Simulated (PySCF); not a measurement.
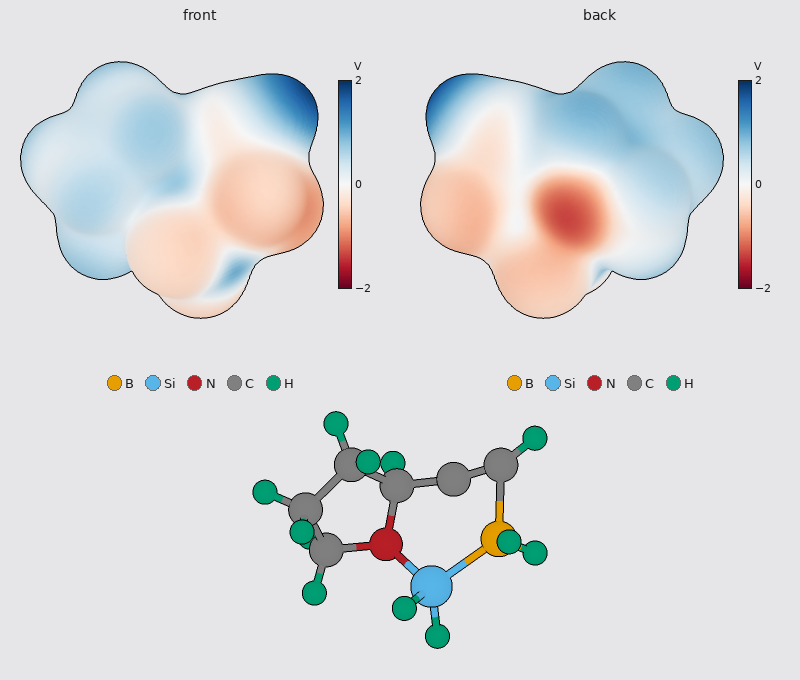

C₆H₁₂BNSi. The electrostatic potential painted on the density surface at 0.002 e/bohr³, seen from the front and from behind; red is negative and blue positive. The bare structure is drawn below in the same view.

Geometry: GFN2-xTB.

All numbers below come from PBE0/pcSseg-1, SCF density, gas phase, non-relativistic (PySCF 2.14.0).

| atom | x (Å) | y (Å) | z (Å) |
| --- | --- | --- | --- |
| B | 1.3869 | 1.9255 | 0.8502 |
| Si | 1.7878 | 0.0457 | 0.2720 |
| N | 0.4756 | -0.4034 | -0.7795 |
| C | 0.0155 | -1.7483 | -0.9954 |
| C | -1.1306 | -1.9405 | 0.0167 |
| C | -1.6705 | -0.5196 | 0.2574 |
| C | -0.7103 | 0.3887 | -0.5567 |
| C | -0.3237 | 1.6127 | 0.1260 |
| C | -0.1931 | 2.7304 | 0.6371 |
| H | 2.0919 | 2.6641 | 0.2461 |
| H | 1.4818 | 1.9682 | 2.0325 |
| H | 2.9834 | -0.2061 | -0.5520 |
| H | 1.9273 | -0.9161 | 1.3941 |
| H | 0.8299 | -2.4554 | -0.8550 |
| H | -0.3657 | -1.8468 | -2.0207 |
| H | -1.8971 | -2.6125 | -0.3656 |
| H | -0.7343 | -2.3590 | 0.9409 |
| H | -2.6991 | -0.4059 | -0.0819 |
| H | -1.6268 | -0.2551 | 1.3139 |
| H | -1.1794 | 0.6475 | -1.5218 |
| H | -0.4585 | 3.7029 | 0.9506 |

Question: Where is the surface potential most negative and most positive?

Answer: The most negative region (about −1.3 V) lies over N3, the most positive (about +1.8 V) over H21. N3 is a likely acceptor of a hydrogen bond.

Question: What dipole moment does the calculation give?

Answer: Its dipole moment is 3.19 D.

Cost: the PBE0/pcSseg-1 NMR shielding run behind this (21 atoms in its input) took 1.8 min on one thread of Arm Neoverse N1, with a peak memory of 1 GiB. The host was shared with other jobs, which can slow a run.
